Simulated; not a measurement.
# ZrPbO3 (model cell, started as cubic perovskite with Zr in the octahedra): from the cell to its phonons

Task: relax ZrPbO3 (model cell, started as cubic perovskite with Zr in the octahedra), then find its harmonic phonons.

Program: an electronic-structure code. Level of theory: DFT PBEsol, scalar-relativistic, plane waves, PAW; PAW set soft_1. Results are calculated unless marked as measured.

## (1) Set-up

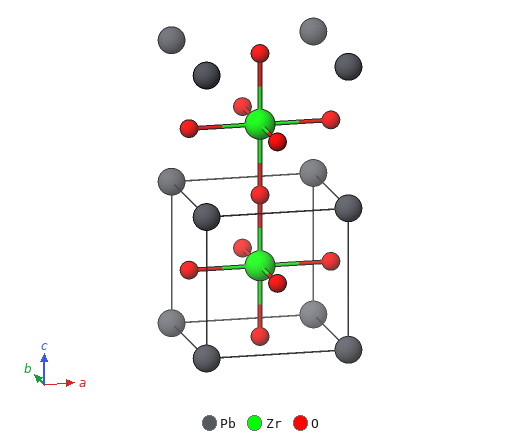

The starting structure, seen slightly off an axis (lead dark grey, zirconium green, oxygen red). 1×1×2 cells are drawn. Some periodic images of atoms are drawn too.

## (2) Bringing the structure to rest

The cell and atoms are relaxed, since residual forces and stress would shift the frequencies.

File input.yaml:

```yaml
crystal:
  lattice:
    - [4.14, 0.0, 0.0]
    - [0.0, 4.14, 0.0]
    - [0.0, 0.0, 4.14]
  atoms:
    - { symbol: Pb, position: [0.0, 0.0, 0.0] }
    - { symbol: Zr, position: [0.5, 0.5, 0.5] }
    - { symbol: O, position: [0.5, 0.5, 0.0] }
    - { symbol: O, position: [0.5, 0.0, 0.5] }
    - { symbol: O, position: [0.0, 0.5, 0.5] }
kpoints:
  mp_grid: { grid: [8, 8, 8] }
hamiltonian:
  xc: pbesol
  pseudopotentials: { kind: paw, paw: { folder: soft_1 }, xc_functional: pbe }
scf:
  occupations: { method: gaussian, width: 0.02 }
output:
  forces: true
  stress: true
  eigenvalues: true
  write_density: true
  write_potential: true
  elf: true
  volumetric_format: npy
relax:
  adjacent_minimum: "off"
  f_tol: 0.005
  max_steps: 80
  cell: { stress_tol: 0.05 }
```

Started as:

```console
$ dft run input.yaml --threads 8 --pin off --max-ram 16384MiB --backend cpu --events-out ev --progress --plain --runs-dir out
```

Numbers of over 12 decimals in the logs are rounded to 6 here.

The log of the run:

```text
Engine: dft, aarch64-unknown-linux-gnu
Pseudopotentials: kind: paw
Pseudopotential: Pb, paw, valence charge 14, recommended cutoff 420 eV (normal), soft_1/Pb.paw
Pseudopotential: Zr, paw, valence charge 12, recommended cutoff 420 eV (normal), soft_1/Zr.paw
Pseudopotential: O, paw, valence charge 6, recommended cutoff 420 eV (normal), soft_1/O.paw
Functional definition: PBEsol
  exchange = pbesol_x
  correlation = pbesol_c
Crystal: 5 atoms, lattice volume = 70.958 Å³
Basis set: ecut = 420 eV, 1357 PW (Γ), exchange–correlation on 60×60×60 points (8 copies of the dense FFT grid, shifted against one another)
Bands: 27, of which v1, the nominal top of the filled ones, is band 22 counted from 1 (21 counted from 0)
Symmetry: 48 space group operations
Space group: Pm-3m (ITA 221), of the structure as read, at distance tolerance 4.1e-5 Å
k-points: 35 of 512
Non-local potential: Pb, projectors of the file, l = 0: 2, l = 1: 2, l = 2: 2, l = 3: 1
Non-local potential: Zr, projectors of the file, l = 0: 3, l = 1: 2, l = 2: 2, l = 3: 1
Non-local potential: O, projectors of the file, l = 0: 2, l = 1: 2, l = 2: 1
PAW form: soft (Blöchl's): semilocal exchange-correlation on the pseudo side does not see the compensation charge
PAW frozen core: Pb, regenerated for the run's functional, and the local potential with it (the file was generated under x = pbe(κ = 0.804, μ = 0.219515), c = pbe(β = 0.066725))
PAW frozen core: Zr, regenerated for the run's functional, and the local potential with it (the file was generated under x = pbe(κ = 0.804, μ = 0.219515), c = pbe(β = 0.066725))
PAW frozen core: O, regenerated for the run's functional, and the local potential with it (the file was generated under x = pbe(κ = 0.804, μ = 0.219515), c = pbe(β = 0.066725))
PAW one-centre angular grid: Pb, 590 points (default); XC on 64 Gauss nodes
PAW one-centre angular grid: Zr, 590 points (default); XC on 64 Gauss nodes
PAW one-centre angular grid: O, 110 points (default); XC on 64 Gauss nodes
Initial density: superposition of atomic densities (chi_scale 0.1, normalization cell, long waves kept (reshape's long-wave potential 0.00 eV rms))
Initial wavefunctions: pseudopotential atomic-orbital guess
Functional: x = pbesol(κ = 0.804, μ = 0.123457), c = pbesol(β = 0.046)
SCF iter   1: F=—  HF=-17574.416479 eV  |F-HF|=—  |Δ(HF+E_count)|=         —  Δρ=5.50e-2  dr2=3.90e0  ethr=3.10e-3  ⟨swp⟩=6.5  Hψ=4356  notcnv=0
preconditioner: auto → Resta (q_TF=auto, 2.519 Å⁻¹)  ε∞=4.4  [insulator: Δε(μ)=2.444 eV  Ē_g=15.582 eV  σ=0.020 eV  W_gap=1.00  n_scr=18 (ndim 8)  ℏωp=28.6 eV  f_vac=0.000  D(μ)=0.00/eV (n_scr^D=0)  ε∞_Penn≈4.4]
SCF iter   2: F=—  HF=-17573.561653 eV  |F-HF|=—  |Δ(HF+E_count)|=   8.55e-1  Δρ=3.19e-2  dr2=1.37e0  ethr=3.10e-3  ⟨swp⟩=3.1  Hψ=1896  notcnv=0  defer=34
SCF iter   3: F=—  HF=-17573.076504 eV  |F-HF|=—  |Δ(HF+E_count)|=   4.85e-1  Δρ=3.90e-3  dr2=1.79e-2  ethr=3.10e-3  ⟨swp⟩=3.2  Hψ=1840  notcnv=0  defer=35
SCF iter   4: F=—  HF=-17573.071518 eV  |F-HF|=—  |Δ(HF+E_count)|=   4.99e-3  Δρ=8.98e-4  dr2=5.89e-4  ethr=4.07e-5  ⟨swp⟩=3.2  Hψ=1852  notcnv=0  defer=35
SCF iter   5: F=—  HF=-17573.071610 eV  |F-HF|=—  |Δ(HF+E_count)|=   9.18e-5  Δρ=1.92e-4  dr2=1.55e-5  ethr=1.34e-6  ⟨swp⟩=2.7  Hψ=1748  notcnv=0  defer=35
SCF iter   6: F=—  HF=-17573.071640 eV  |F-HF|=—  |Δ(HF+E_count)|=   2.97e-5  Δρ=3.97e-5  dr2=7.42e-7  ethr=3.53e-8  ⟨swp⟩=2.0  Hψ=1642  notcnv=0  defer=35
SCF iter   7: F=-17573.071640 eV  HF=-17573.071640 eV  |F-HF|=1.06e-8  |Δ(HF+E_count)|=   4.82e-7  Δρ=6.67e-6  dr2=2.94e-8  ethr=2.27e-10  ⟨swp⟩=14.3  Hψ=7040  notcnv=0
SCF 1 converged in 7 iterations: F = -17573.071640 eV  dr2 = 2.94e-8
  greatest PAW one-centre occupation: 0.997 electrons in one spin orbital (limit 2), on the Zr atom at site 1 (counted from 0), in its partial waves of l = 0
relax step   1: F+E_penalty+E_count = -17573.07164022 eV  Δ(F+E_penalty+E_count) = +0.000e0 eV  max|allowed force component| = 1.026e-29 eV/Å  Δτ_max = 0.0000 Å  P = +0.140 GPa  Ω = 70.958 Å³  (7 SCF iters, dr2 threshold 1.00e-7 eV, accepted)
Crystal: 5 atoms, lattice volume = 71.041 Å³
Initial density: handed on by an earlier stage of this run
Initial wavefunctions: those handed on with the density
iter 1 solved again at ethr=4.99e-8 eV; its pass at ethr=3.10e-3 eV (dr2=2.19e-5 eV) is discarded
SCF iter   1: F=—  HF=-17573.071475 eV  |F-HF|=—  |Δ(HF+E_count)|=         —  Δρ=1.62e-4  dr2=2.01e-5  ethr=4.99e-8  ⟨swp⟩=2.5  Hψ=5523  notcnv=0
preconditioner: auto → Resta (q_TF=auto, 2.519 Å⁻¹)  ε∞=4.3  [insulator: Δε(μ)=2.336 eV  Ē_g=15.696 eV  σ=0.020 eV  W_gap=1.00  n_scr=18 (ndim 8)  ℏωp=28.6 eV  f_vac=0.000  D(μ)=0.00/eV (n_scr^D=0)  ε∞_Penn≈4.3]
SCF iter   2: F=—  HF=-17573.071493 eV  |F-HF|=—  |Δ(HF+E_count)|=   1.83e-5  Δρ=6.45e-5  dr2=4.73e-6  ethr=4.56e-8  ⟨swp⟩=2.7  Hψ=1654  notcnv=0
SCF iter   3: F=—  HF=-17573.071492 eV  |F-HF|=—  |Δ(HF+E_count)|=   1.58e-6  Δρ=1.35e-5  dr2=2.66e-7  ethr=1.07e-8  ⟨swp⟩=2.3  Hψ=1436  notcnv=0
iter 4 did not close the SCF: its close was put off for the readings that it lacked (scf_convergence_deferred on its scf_iter line)
SCF iter   4: F=-17573.071492 eV  HF=-17573.071492 eV  |F-HF|=1.67e-9  |Δ(HF+E_count)|=   7.73e-8  Δρ=2.50e-6  dr2=5.79e-9  ethr=6.06e-10  ⟨swp⟩=2.1  Hψ=1307  notcnv=0
iter 5 did not close the SCF: its close was put off for the readings that it lacked (scf_convergence_deferred on its scf_iter line)
SCF iter   5: F=-17573.071492 eV  HF=-17573.071492 eV  |F-HF|=1.46e-11  |Δ(HF+E_count)|=  3.93e-10  Δρ=4.97e-7  dr2=1.75e-10  ethr=1.31e-11  ⟨swp⟩=2.3  Hψ=1553  notcnv=0
SCF iter   6: F=-17573.071492 eV  HF=-17573.071492 eV  |F-HF|=3.64e-12  |Δ(HF+E_count)|=  4.73e-11  Δρ=1.08e-7  dr2=7.71e-12  ethr=1.00e-12  ⟨swp⟩=4.6  Hψ=4730  notcnv=0
SCF 2 converged in 6 iterations: F = -17573.071492 eV  dr2 = 7.71e-12
relax step   2: F+E_penalty+E_count = -17573.07149174 eV  Δ(F+E_penalty+E_count) = +1.485e-4 eV  max|allowed force component| = 7.442e-30 eV/Å  Δτ_max = 0.0000 Å  P = -0.063 GPa  Ω = 71.041 Å³  energy of the carried Pulay correction = -1.683e-4 eV  (6 SCF iters, accepted)
Crystal: 5 atoms, lattice volume = 71.015 Å³
iter 1 solved again at ethr=4.92e-9 eV; its pass at ethr=3.10e-3 eV (dr2=2.16e-6 eV) is discarded
SCF iter   1: F=—  HF=-17573.071527 eV  |F-HF|=—  |Δ(HF+E_count)|=         —  Δρ=5.05e-5  dr2=2.01e-6  ethr=4.92e-9  ⟨swp⟩=2.6  Hψ=5536  notcnv=0
preconditioner: auto → Resta (q_TF=auto, 2.519 Å⁻¹)  ε∞=4.3  [insulator: Δε(μ)=2.341 eV  Ē_g=15.698 eV  σ=0.020 eV  W_gap=1.00  n_scr=18 (ndim 8)  ℏωp=28.6 eV  f_vac=0.000  D(μ)=0.00/eV (n_scr^D=0)  ε∞_Penn≈4.3]
SCF iter   2: F=—  HF=-17573.071550 eV  |F-HF|=—  |Δ(HF+E_count)|=   2.25e-5  Δρ=2.11e-5  dr2=4.93e-7  ethr=4.56e-9  ⟨swp⟩=2.1  Hψ=1690  notcnv=0
SCF iter   3: F=—  HF=-17573.071549 eV  |F-HF|=—  |Δ(HF+E_count)|=   1.60e-7  Δρ=4.24e-6  dr2=2.44e-8  ethr=1.12e-9  ⟨swp⟩=2.5  Hψ=1549  notcnv=0
iter 4 did not close the SCF: its close was put off for the readings that it lacked (scf_convergence_deferred on its scf_iter line)
SCF iter   4: F=-17573.071549 eV  HF=-17573.071549 eV  |F-HF|=2.98e-10  |Δ(HF+E_count)|=   7.00e-9  Δρ=1.02e-6  dr2=1.07e-9  ethr=5.54e-11  ⟨swp⟩=2.2  Hψ=1289  notcnv=0
iter 5 did not close the SCF: its close was put off for the readings that it lacked (scf_convergence_deferred on its scf_iter line)
SCF iter   5: F=-17573.071549 eV  HF=-17573.071549 eV  |F-HF|=7.28e-12  |Δ(HF+E_count)|=  4.00e-11  Δρ=2.11e-7  dr2=2.89e-11  ethr=2.43e-12  ⟨swp⟩=2.1  Hψ=1495  notcnv=0
SCF iter   6: F=-17573.071549 eV  HF=-17573.071549 eV  |F-HF|=3.64e-12  |Δ(HF+E_count)|=  3.64e-12  Δρ=4.26e-8  dr2=1.04e-12  ethr=1.00e-12  ⟨swp⟩=4.1  Hψ=4119  notcnv=0
SCF 3 converged in 6 iterations: F = -17573.071549 eV  dr2 = 1.04e-12
relax step   3: F+E_penalty+E_count = -17573.07154946 eV  Δ(F+E_penalty+E_count) = -5.773e-5 eV  max|allowed force component| = 5.469e-29 eV/Å  Δτ_max = 0.0000 Å  P = -0.000 GPa  Ω = 71.015 Å³  energy of the carried Pulay correction = -1.157e-4 eV  (6 SCF iters, accepted)
Initial wavefunctions: pseudopotential atomic-orbital guess (no wavefunctions were taken with the density)
iter 1 solved again at ethr=1.86e-8 eV; its pass at ethr=3.10e-3 eV (dr2=8.19e-6 eV) is discarded
SCF iter   1: F=—  HF=-17573.071583 eV  |F-HF|=—  |Δ(HF+E_count)|=         —  Δρ=6.47e-6  dr2=6.42e-9  ethr=1.86e-8  ⟨swp⟩=3.4  Hψ=7487  notcnv=0
preconditioner: auto → Resta (q_TF=auto, 2.519 Å⁻¹)  ε∞=4.3  [insulator: Δε(μ)=2.340 eV  Ē_g=15.698 eV  σ=0.020 eV  W_gap=1.00  n_scr=18 (ndim 8)  ℏωp=28.6 eV  f_vac=0.000  D(μ)=0.00/eV (n_scr^D=0)  ε∞_Penn≈4.3]
SCF iter   2: F=—  HF=-17573.071607 eV  |F-HF|=—  |Δ(HF+E_count)|=   2.40e-5  Δρ=3.32e-6  dr2=1.38e-9  ethr=1.46e-11  ⟨swp⟩=3.0  Hψ=2450  notcnv=0
SCF iter   3: F=—  HF=-17573.071607 eV  |F-HF|=—  |Δ(HF+E_count)|=  7.13e-10  Δρ=2.28e-6  dr2=6.44e-10  ethr=3.13e-12  ⟨swp⟩=1.0  Hψ=945  notcnv=0
iter 4 did not close the SCF: its close was put off for the readings that it lacked (scf_convergence_deferred on its scf_iter line)
SCF iter   4: F=-17573.071607 eV  HF=-17573.071607 eV  |F-HF|=3.64e-12  |Δ(HF+E_count)|=  6.73e-10  Δρ=6.46e-8  dr2=8.57e-13  ethr=1.46e-12  ⟨swp⟩=2.5  Hψ=1506  notcnv=0
iter 5 did not close the SCF: its close was put off for the readings that it lacked (scf_convergence_deferred on its scf_iter line)
SCF iter   5: F=-17573.071607 eV  HF=-17573.071607 eV  |F-HF|=0.00e0  |Δ(HF+E_count)|=  7.28e-12  Δρ=4.14e-8  dr2=2.41e-13  ethr=1.00e-12  ⟨swp⟩=1.0  Hψ=945  notcnv=0
iter 6 did not close the SCF: its close was put off for the readings that it lacked (scf_convergence_deferred on its scf_iter line)
SCF iter   6: F=-17573.071607 eV  HF=-17573.071607 eV  |F-HF|=7.28e-12  |Δ(HF+E_count)|=  3.64e-12  Δρ=1.53e-8  dr2=3.19e-14  ethr=1.00e-12  ⟨swp⟩=1.0  Hψ=945  notcnv=0
iter 7 did not close the SCF: its close was put off for the readings that it lacked (scf_convergence_deferred on its scf_iter line)
SCF iter   7: F=-17573.071607 eV  HF=-17573.071607 eV  |F-HF|=3.64e-12  |Δ(HF+E_count)|=    0.00e0  Δρ=8.22e-9  dr2=1.14e-14  ethr=1.00e-12  ⟨swp⟩=1.0  Hψ=945  notcnv=0
SCF iter   8: F=-17573.071607 eV  HF=-17573.071607 eV  |F-HF|=3.64e-12  |Δ(HF+E_count)|=  3.64e-12  Δρ=3.74e-9  dr2=2.04e-15  ethr=1.00e-12  ⟨swp⟩=2.2  Hψ=2804  notcnv=0
SCF 4 converged in 8 iterations: F = -17573.071607 eV  dr2 = 2.04e-15
relax step   4: F+E_penalty+E_count = -17573.07160705 eV  Δ(F+E_penalty+E_count) = -5.758e-5 eV  max|allowed force component| = 7.615e-29 eV/Å  Δτ_max = 0.0000 Å  P = +0.003 GPa  Ω = 71.015 Å³  stress off target by 2.83e-3 GPa  SCF on the basis re-selected at this cell (its energy is not comparable with the rows above)  (8 SCF iters)
basis re-selected at this cell: Δ(F+E_penalty+E_count) = -5.758e-5 eV, ΔP = +0.003 GPa vs the last step (what re-selecting the basis moved, of the pressure what is left beyond the Pulay correction that the steps carried, after the strain that the cell walked since its last selection, with what the two solves' SCF thresholds leave and, on support functions, any second-order correction that the steps lacked; it is no m [...]
SCF converged after 8 iterations
Free energy (F): -17573.071607 eV
Harris-Foulkes:  -17573.071607 eV  (|F-HF|=3.64e-12)
Internal energy: -17573.071607 eV  (E = F + TS)
E sigma→0 (E₀):  -17573.071607 eV
Fermi energy:    10.834888 eV
--- Per-component energies (eV) ---
  E_band       = -118.107310
  E_kinetic    = 1111.900072
  E_local      = -2420.875599  (includes V_loc(G=0)·N_el)
  E_nonlocal   = 538.294798
  E_hartree    = 867.556820
  E_xc         = -572.605671
  E_vxc        = -595.722687  (∫ρ·V_xc dr)
  E_paw        = -13617.971635  (= ΣΔE_a)
  E_vpaw       = -486.819857  (= ΣTr[D̂ρ^β])
  E_aug_tail   = 0.002322  (compensation charges beyond the density's cutoff)
  E_ewald      = -3479.706471
  E_core_change = 0.333755  (= ΣΔE_core)
  E_smearing   = -0.000000  (= −TS)
  E_closure    = -0.000000  (closes the sum)
  Σ components = -17573.071607   (vs F -17573.071607, Δ=0.00e0)
--- Forces (eV/Å), atoms counted from 1 ---
  atom   1  Pb    -0.00000000     0.00000000     0.00000000
  atom   2  Zr    -0.00000000     0.00000000    -0.00000000
  atom   3  O     -0.00000000     0.00000000    -0.00000000
  atom   4  O     -0.00000000     0.00000000    -0.00000000
  atom   5  O     -0.00000000     0.00000000     0.00000000
  max |Σ_I F_I| component: 1.45e-28 eV/Å
--- Stress (GPa, compression-positive) ---
        0.002830      -0.000000      -0.000000
       -0.000000       0.002830      -0.000000
       -0.000000      -0.000000       0.002830
  P = ⅓ Tr σ = 0.0028 GPa (0.028 kbar)
--- Band table (eV; the first three rows and the last of 35) ---
  k-point 0: bands = [... 18 lower, 8.6315, 9.2831, 9.2831, 9.2831, 13.3660, 13.3660, 13.3660, 16.1539, ... 1 higher]
  k-point 1: bands = [... 18 lower, 8.5933, 8.8689, 9.2536, 9.2536, 13.3726, 13.6786, 13.6786, 15.3012, ... 1 higher]
  k-point 2: bands = [... 18 lower, 8.5041, 8.6308, 9.2293, 9.2293, 13.3885, 13.8862, 14.3373, 14.3373, ... 1 higher]
  k-point 34: bands = [... 18 lower, 6.1212, 9.6395, 9.6395, 9.6395, 15.3551, 15.3551, 15.3551, 16.9524, ... 1 higher]
--- Relaxed structure (3 steps of the walk, 3 accepted, 1 SCFs on fresh bases) ---
  F+E_penalty+E_count = -17573.07160705 eV   max|allowed force component| = 7.615e-29 eV/Å   (the final SCF, on the basis selected at the relaxed cell)
  cell:  # Å, volume = 71.0151 Å³
    - [4.141112, 0, 0]
    - [0, 4.141112, 0]
    - [0.0, 0, 4.141112]
  atoms:
    - { symbol: Pb, position: [0, 0, 0] }
    - { symbol: Zr, position: [0.500000, 0.500000, 0.500000] }
    - { symbol: O, position: [0.500000, 0.500000, 0] }
    - { symbol: O, position: [0.500000, 0, 0.500000] }
    - { symbol: O, position: [0, 0.500000, 0.500000] }
```

Elapsed: 2.9 s, on 8 threads of Arm Neoverse V2, shared host; peak memory 0.47 GiB; 18 s of CPU time.

Little changed from the start: no atom moved by 0.005 Å and no cell edge by 0.1 %.

Numbers from this step:

* pressure: 0.002830 GPa
* gap on the k-mesh: 2.340 eV
* volume per atom: 14.20 Å³
* direct gap on mesh: 2.363 eV

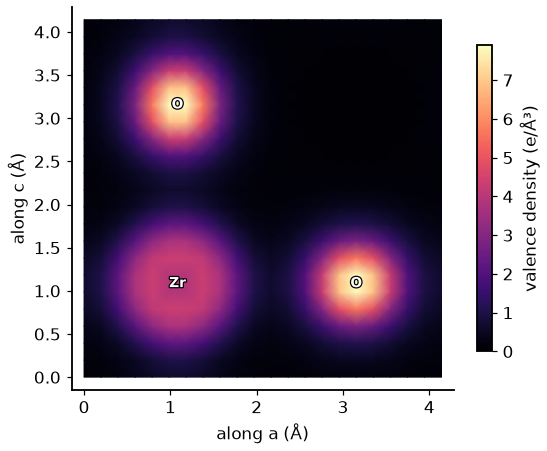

Valence density in the ac plane at fractional y = 0.500, with atoms of Zr and O within 0.2 Å of it. It is the smooth field of the valence electrons, not physical close to the nuclei. The map starts off the cell's origin, so that atoms lie inside it.

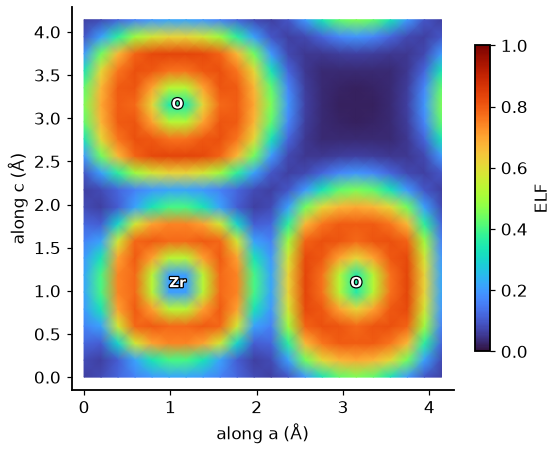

ELF in the ac plane at fractional y = 0.500, with atoms of Zr and O within 0.2 Å of it. It is the smooth field of the valence electrons, not physical close to the nuclei. The map starts off the cell's origin, so that atoms lie inside it.

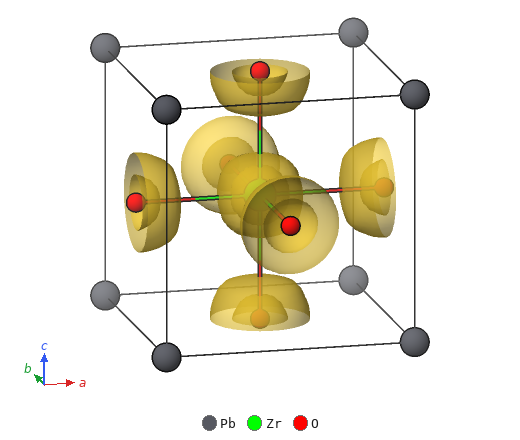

Surface of ELF = 0.75.

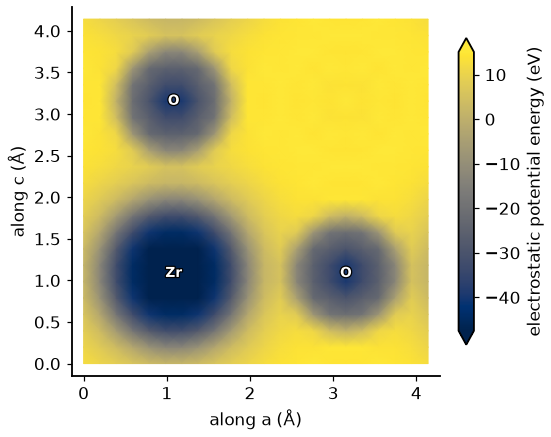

Electrostatic potential energy in the ac plane at fractional y = 0.500, with atoms of Zr and O within 0.2 Å of it. With pseudopotentials it is smooth inside the atoms' cores, unlike the true potential. The map starts off the cell's origin, so that atoms lie inside it.

In this step the volume went from 14.19 to 14.20 Å³/atom.

## (3) Relaxing to small forces for the phonons, k-mesh 8×8×8

Phonons need a cell at rest on their own settings, so the relaxation is repeated with tight tolerances on forces and stress on the k mesh and occupations of the first response run.

input.yaml, the sections that differ from step 2:

```yaml
crystal:
  lattice:
    - [4.1411122054, 0.0, 0.0]
    - [0.0, 4.1411122054, 0.0]
    - [0.0, 0.0, 4.1411122054]
  atoms:
    - { symbol: Pb, position: [0.0, 0.0, 0.0] }
    - { symbol: Zr, position: [0.5, 0.5, 0.5] }
    - { symbol: O, position: [0.5, 0.5, 0.0] }
    - { symbol: O, position: [0.5, 0.0, 0.5] }
    - { symbol: O, position: [0.0, 0.5, 0.5] }
scf:
  occupations: { method: fixed }
output:
  forces: true
  stress: true
  eigenvalues: true
relax:
  adjacent_minimum: "off"
  f_tol: 0.001
  max_steps: 60
  cell: { stress_tol: 0.01 }
# kpoints, hamiltonian: as in step 2
```

The log of the run:

```text
[...]
Crystal: 5 atoms, lattice volume = 71.015 Å³
Basis set: ecut = 420 eV, 1357 PW (Γ), exchange–correlation on 60×60×60 points (8 copies of the dense FFT grid, shifted against one another)
Bands: 27, of which v1, the nominal top of the filled ones, is band 22 counted from 1 (21 counted from 0)
Symmetry: 48 space group operations
[...]
k-points: 35 of 512
[...]
--- Relaxed structure (1 steps of the walk, 1 accepted, 1 SCFs on fresh bases) ---
[...]
cell:  # Å, volume = 71.0151 Å³
    - [4.1411122054, 0.0, 0.0]
    - [0.0, 4.1411122054, 0.0]
    - [0.0, 0.0, 4.1411122054]
  atoms:
    - { symbol: Pb, position: [0.0, 0.0, 0.0] }
    - { symbol: Zr, position: [0.5, 0.5, 0.5] }
    - { symbol: O, position: [0.5, 0.5, 0.0] }
    - { symbol: O, position: [0.5, 0.0, 0.5] }
    - { symbol: O, position: [0.0, 0.5, 0.5] }
[key lines of the parts left out:]
SCF converged after 7 iterations
Free energy (F): -17573.071607 eV
Fermi energy:    9.665069 eV
P = ⅓ Tr σ = 0.0028 GPa (0.028 kbar)
```

The job ended after 1.6 s (8 threads; peak memory 0.46 GiB; 9.6 s of CPU time).

Little changed from the start: no atom moved by 0.005 Å and no cell edge by 0.1 %.

The forces vanish by symmetry and the pressure is 0.003 GPa, within the tolerances set. The cell now holds 14.20 Å³/atom.

(Continued in part 2 of 3.)

[Logs are printed without paths, hosts, clocks, repeated set-up lines and the standing remarks that a program may print on its own settings, such as how far it seeks lower states.]

[Hosts, paths, dates, database ids (printed as entryN), source tags and the programs' standing remarks are cut or masked in the printed files.]
